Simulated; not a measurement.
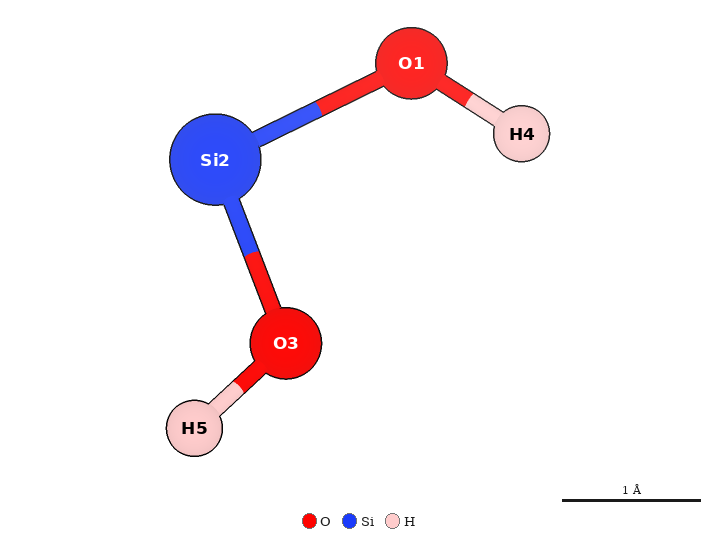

Simulated data, not a measurement (program: the program).

Geometry: moved along internal coordinates away from the minimum.

What is the geometry at Si2?

Answer. Si2 has 2 neighbours (O1 at 1.64, O3 at 1.52 Å); the arrangement is bent.

Describe the coordination of atom 1.

Answer. O1 has 2 neighbours (Si2 at 1.64, H4 at 0.96 Å); the arrangement is bent.

Describe the coordination of atom 3.

Answer. O3 has 2 neighbours (Si2 at 1.52, H5 at 0.96 Å); the arrangement is bent.

Cost: the run behind this (5 atoms in its input) took 1.1 s on 2 threads (processor not recorded). The program was a development build.
